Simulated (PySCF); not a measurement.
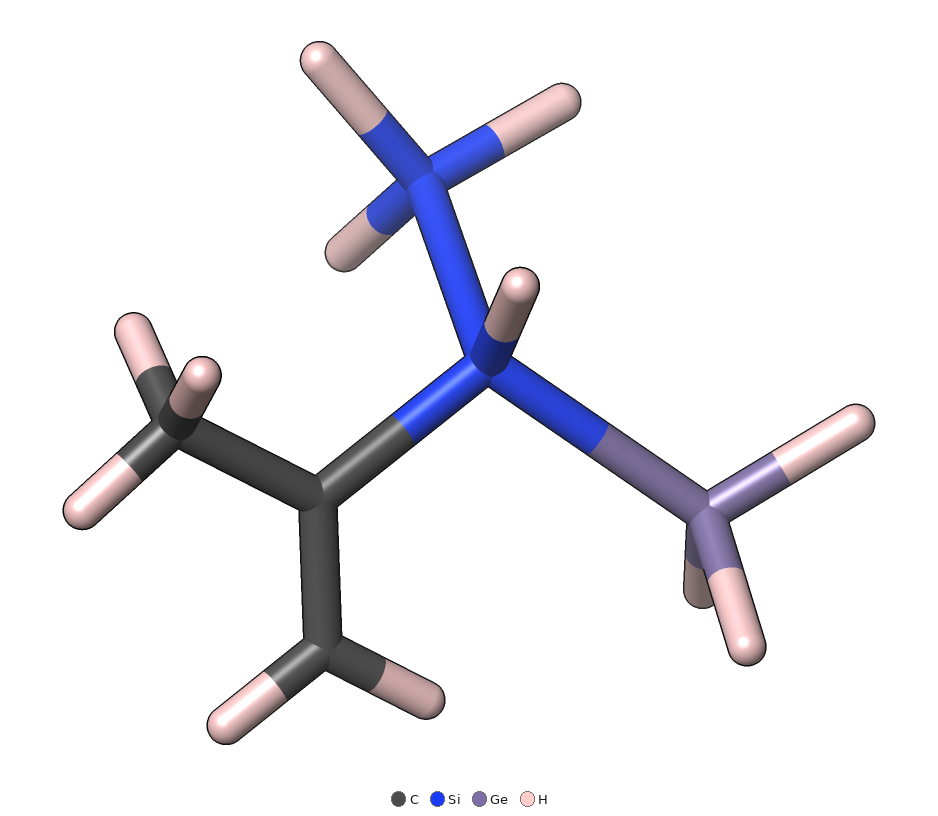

The computed structure is the end point of a GFN2-xTB optimisation. No frequency run is at hand to confirm it as a minimum. Method: B3LYP/def2-SVPD, gas phase (PySCF 2.14.0). Excitations: vertical, linear response.

What is the mean static polarisability?

Answer. 129.7 bohr³.

Give the lowest vertical singlet excitation at this level.

Answer. 5.97 eV.

Estimate the brightest of the 8 lowest singlets.

Answer. 6.87 eV.

What is the HOMO–LUMO gap?

Answer. 6.73 eV.

The geometry is semi-empirical. Around Ge, Si such bond lengths and angles can be off by a tenth of an ångström or more and by several degrees, and values that hang on the shape move with them.

The TDDFT B3LYP/def2-SVPD run behind this (18 atoms in its input) needed 1.7 min on one thread of Arm Neoverse N1, with a peak memory of 0.97 GiB. The host was shared, so the time is rough.
